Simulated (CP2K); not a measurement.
# GaH2OF (SMILES [OH][GaH][F]): revPBE-D3(BJ)/TZV2P-MOLOPT-PBE-GTH (core potential)

What is the vertical ionisation energy of GaH2OF at revPBE-D3(BJ)/TZV2P-MOLOPT-PBE-GTH (core potential)? 

Program for the calculation: CP2K 2026.2.

## 1. Starting point

GaH2OF has 5 atoms, charge 0, and is taken as a singlet. As SMILES, `[OH][GaH][F]`. Geometry: relaxed at PBE0-D4/def2-TZVP. This is one conformer, not always the lowest.

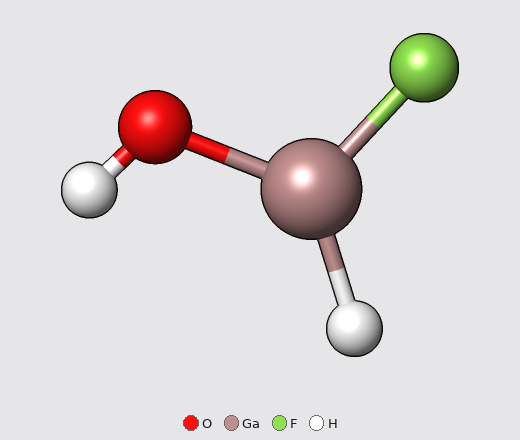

The structure, seen from a chosen angle (oxygen red, gallium pink, fluorine green, hydrogen white).

## 2. A single-point energy at revPBE-D3(BJ)/TZV2P-MOLOPT-PBE-GTH (core potential)

Input file molecule.xyz:

```xyz
5

O     -1.130400    -0.588700    -0.283800
Ga     0.383700     0.280500     0.015600
F      0.438300     1.777800    -0.881200
H     -1.210600    -1.420700     0.187200
H      1.569000    -0.122600     0.920900
```

Input file molecule.inp:

```
&GLOBAL
   PROJECT_NAME molecule
   RUN_TYPE ENERGY
   PRINT_LEVEL MEDIUM
&END

&FORCE_EVAL
   METHOD Quickstep
   &DFT
      BASIS_SET_FILE_NAME BASIS_MOLOPT_UZH
      POTENTIAL_FILE_NAME POTENTIAL_UZH
      &QS
         METHOD GPW
         EPS_DEFAULT 1.0E-10
      &END
      &MGRID
         CUTOFF 400
         REL_CUTOFF 50
         NGRIDS 4
      &END
      &POISSON
         PERIODIC NONE
         POISSON_SOLVER MULTIPOLE
      &END
      &SCF
         SCF_GUESS ATOMIC
         EPS_SCF 1.0E-06
         MAX_SCF 100
         ADDED_MOS 10
         &DIAGONALIZATION
            ALGORITHM STANDARD
         &END
         &MIXING
            METHOD BROYDEN_MIXING
            ALPHA 0.4
            NBUFFER 8
         &END
      &END
      &XC
         &XC_FUNCTIONAL
            &PBE
               PARAMETRIZATION REVPBE
            &END
         &END
         &VDW_POTENTIAL
            POTENTIAL_TYPE PAIR_POTENTIAL
            &PAIR_POTENTIAL
               TYPE DFTD3(BJ)
               PARAMETER_FILE_NAME dftd3.dat
               REFERENCE_FUNCTIONAL revPBE
               R_CUTOFF 15
            &END
         &END
      &END
      &PRINT
         &MOMENTS
            PERIODIC F
            REFERENCE COM
            MAX_MOMENT 1
         &END
         &MO ON
            ENERGIES T
            OCCUPATION_NUMBERS T
            NDIGITS 6
            &EACH
               QS_SCF 0
            &END
            ADD_LAST NUMERIC
         &END
         &HIRSHFELD OFF
         &END
      &END
   &END
   &SUBSYS
      &CELL
         ABC 9.8 10.2 8.8
         PERIODIC NONE
      &END
      &TOPOLOGY
         COORD_FILE_NAME molecule.xyz
         COORD_FILE_FORMAT XYZ
         &CENTER_COORDINATES
         &END
      &END
      &KIND O
         BASIS_SET TZV2P-MOLOPT-PBE-GTH-q6
         POTENTIAL GTH-PBE-q6
      &END
      &KIND Ga
         BASIS_SET TZV2P-MOLOPT-PBE-GTH-q13
         POTENTIAL GTH-PBE-q13
      &END
      &KIND F
         BASIS_SET TZV2P-MOLOPT-PBE-GTH-q7
         POTENTIAL GTH-PBE-q7
      &END
      &KIND H
         BASIS_SET TZV2P-MOLOPT-PBE-GTH-q1
         POTENTIAL GTH-PBE-q1
      &END
   &END
&END
```

The run is started by

```
OMP_NUM_THREADS=1 cp2k.psmp molecule.inp > molecule.out
```

The log of the run:

```text
CP2K| version string:                                       CP2K version 2026.2
[...]
 GLOBAL| Method name                                                        CP2K
[...]
 GLOBAL| Run type                                                         ENERGY
[...]
 DFT| Spin restricted Kohn-Sham (RKS) calculation                            RKS
 DFT| Multiplicity                                                             1
[...]
 DFT| Charge                                                                   0
[...]
 FUNCTIONAL| PBE:
[...]
 QS| Method:                                                                 GPW
[...]
 QS| Density cutoff [a.u.]:                                                200.0
[...]
 QS| Relative density cutoff [a.u.]:                                        25.0
[...]
                             - Atoms:                                          5
[...]
                             - Spherical basis functions:                    127
[...]
 Number of electrons:                                                         28
[...]
     1 NoMix/Diag. 0.40E+00    0.8     1.33752441      -115.8972962021 -1.16E+02
[...]
    20 Broy./Diag. 0.40E+00    1.0     0.00000081      -116.1578156065  1.16E-06
  *** SCF run converged in    20 steps ***
[...]
  Overlap energy of the core charge distribution:               0.00000023049380
  Self energy of the core charge distribution:               -206.00143411409826
  Core Hamiltonian energy:                                     60.33645709734187
  Hartree energy:                                              48.69617932740257
  Exchange-correlation energy:                                -19.18455546203090
  Dispersion energy:                                           -0.00446268565687
  Total energy:                                              -116.15781560654776
[...]
                     Mulliken Population Analysis
 #  Atom  Element  Kind  Atomic population                           Net charge
       1     O        1          6.429149                             -0.429149
       2     Ga       2         12.217693                              0.782307
       3     F        3          7.435316                             -0.435316
       4     H        4          0.868364                              0.131636
       5     H        4          1.049478                             -0.049478
 # Total charge                             28.000000                 -0.000000
[...]
  Dipole moment [Debye]
    X=  0.8870254E+00 Y= -0.2453088E+01 Z=  0.2019354E+01  Total=      3.2988250
 ENERGY| Total FORCE_EVAL ( QS ) energy [hartree]           -116.157815606547757
[...]
```

Wall time 20 s (1 thread of Arm Neoverse V2, shared host); peak memory 1.2 GiB.

## 3. The doublet cation, same level

Input file qs.inp:

```
&GLOBAL
   PROJECT qs
   RUN_TYPE ENERGY
   PRINT_LEVEL MEDIUM
&END GLOBAL

&FORCE_EVAL
   METHOD QUICKSTEP
   &DFT
      BASIS_SET_FILE_NAME BASIS_MOLOPT_UZH
      POTENTIAL_FILE_NAME POTENTIAL_UZH
      CHARGE 1
      MULTIPLICITY 2
      SPIN_POLARIZED T
      &QS
         METHOD GPW
         EPS_DEFAULT 1.0E-10
      &END QS
      &MGRID
         CUTOFF 400
         REL_CUTOFF 50
         NGRIDS 4
      &END MGRID
      ! isolated system
      &POISSON
         PERIODIC NONE
         POISSON_SOLVER MULTIPOLE
      &END POISSON
      &SCF
         SCF_GUESS ATOMIC
         EPS_SCF 1.0E-06
         MAX_SCF 50
         &OT
            MINIMIZER DIIS
            PRECONDITIONER FULL_ALL
         &END OT
         &OUTER_SCF
            EPS_SCF 1.0E-06
            MAX_SCF 8
         &END OUTER_SCF
      &END SCF
      ! exchange and correlation
      &XC
         &XC_FUNCTIONAL
            &PBE
               PARAMETRIZATION REVPBE
            &END PBE
         &END XC_FUNCTIONAL
         &VDW_POTENTIAL
            POTENTIAL_TYPE PAIR_POTENTIAL
            &PAIR_POTENTIAL
               TYPE DFTD3(BJ)
               PARAMETER_FILE_NAME dftd3.dat
               REFERENCE_FUNCTIONAL revPBE
               R_CUTOFF 15
            &END PAIR_POTENTIAL
         &END VDW_POTENTIAL
      &END XC
      ! extra output
      &PRINT
         &MOMENTS
            PERIODIC F
            REFERENCE COM
            MAX_MOMENT 1
         &END MOMENTS
         &MO_CUBES
            NLUMO 3
            NHOMO -1
            WRITE_CUBE F
         &END MO_CUBES
         &HIRSHFELD OFF
         &END HIRSHFELD
      &END PRINT
   &END DFT
   ! structure
   &SUBSYS
      &CELL
         ABC 9.8 10.2 8.8
         PERIODIC NONE
      &END CELL
      &COORD
         O     -1.130400    -0.588700    -0.283800
         Ga     0.383700     0.280500     0.015600
         F      0.438300     1.777800    -0.881200
         H     -1.210600    -1.420700     0.187200
         H      1.569000    -0.122600     0.920900
      &END COORD
      &TOPOLOGY
         &CENTER_COORDINATES
         &END CENTER_COORDINATES
      &END TOPOLOGY
      &KIND O
         BASIS_SET TZV2P-MOLOPT-PBE-GTH-q6
         POTENTIAL GTH-PBE-q6
      &END KIND
      &KIND Ga
         BASIS_SET TZV2P-MOLOPT-PBE-GTH-q13
         POTENTIAL GTH-PBE-q13
      &END KIND
      &KIND F
         BASIS_SET TZV2P-MOLOPT-PBE-GTH-q7
         POTENTIAL GTH-PBE-q7
      &END KIND
      &KIND H
         BASIS_SET TZV2P-MOLOPT-PBE-GTH-q1
         POTENTIAL GTH-PBE-q1
      &END KIND
   &END SUBSYS
&END FORCE_EVAL
```

The run is started by

```
OMP_NUM_THREADS=1 cp2k.psmp -i qs.inp -o qs.out
```

The log of the run, cut to the lines that bear on the results:

```text
CP2K| version string:                                       CP2K version 2026.2
[...]
 GLOBAL| Method name                                                        CP2K
[...]
 GLOBAL| Run type                                                         ENERGY
[...]
 DFT| Spin unrestricted (spin-polarized) Kohn-Sham calculation               UKS
 DFT| Multiplicity                                                             2
[...]
 DFT| Charge                                                                   1
[...]
 FUNCTIONAL| PBE:
[...]
 QS| Method:                                                                 GPW
[...]
 QS| Density cutoff [a.u.]:                                                200.0
[...]
 QS| Relative density cutoff [a.u.]:                                        25.0
[...]
                             - Atoms:                                          5
[...]
                             - Spherical basis functions:                    127
[...]
 Number of electrons:                                                         14
[...]
     1 OT DIIS     0.15E+00    1.4     0.11968904      -111.7700680548 -1.12E+02
[...]
    14 OT SD       0.15E+00    1.5     0.00000054      -115.7422706383 -2.10E-10
  *** SCF run converged in    14 steps ***
[...]
  Overlap energy of the core charge distribution:               0.00000023049380
  Self energy of the core charge distribution:               -206.00143411409826
  Core Hamiltonian energy:                                     59.97059455113364
  Hartree energy:                                              49.13219316454629
  Exchange-correlation energy:                                -18.83916178475343
  Dispersion energy:                                           -0.00446268565687
  Total energy:                                              -115.74227063833480
[...]
                     Mulliken Population Analysis
 #  Atom  Element  Kind  Atomic population (alpha,beta) Net charge  Spin moment
       1     O        1         3.319501     2.830803    -0.150304     0.488697
       2     Ga       2         5.968137     5.945752     1.086110     0.022385
       3     F        3         3.738859     3.496147    -0.235006     0.242712
[...]
  Dipole moment [Debye]
    X=  0.4265254E+00 Y= -0.3670738E+01 Z=  0.2646269E+01  Total=      4.5452155
[...]
 HOMO - LUMO gap [eV] :    0.371162
 ENERGY| Total FORCE_EVAL ( QS ) energy [hartree]           -115.742270638334801
[...]
```

It took 98 s on 1 thread of Arm Neoverse V2, shared host; peak memory 0.88 GiB.

## 4. Results

Level: revPBE-D3(BJ)/TZV2P-MOLOPT-PBE-GTH (core potential).

```
                                          quantity          value
                      singlet GaH2OF: total energy  -116.15782 Eh
                     singlet GaH2OF: dipole moment         3.30 D
                       singlet GaH2OF: HOMO energy       -7.68 eV
                       singlet GaH2OF: LUMO energy       -1.70 eV
                     singlet GaH2OF: HOMO–LUMO gap        5.98 eV
                 singlet GaH2OF: dispersion energy  -11.72 kJ/mol
                      doublet cation: total energy  -115.74227 Eh
doublet cation: HOMO energy (highest over α and β)      -15.19 eV
 doublet cation: LUMO energy (lowest over α and β)      -14.82 eV
                 doublet cation: dispersion energy  -11.72 kJ/mol
                              doublet cation: ⟨S²⟩          0.757
vertical ionisation energy (to the doublet cation)      11.308 eV
```

**Reading.** Removing an electron at fixed nuclei costs 11.31 eV (261 kcal/mol). −ε(HOMO) before ionisation, 7.68 eV, is 3.63 eV below this ionisation energy.
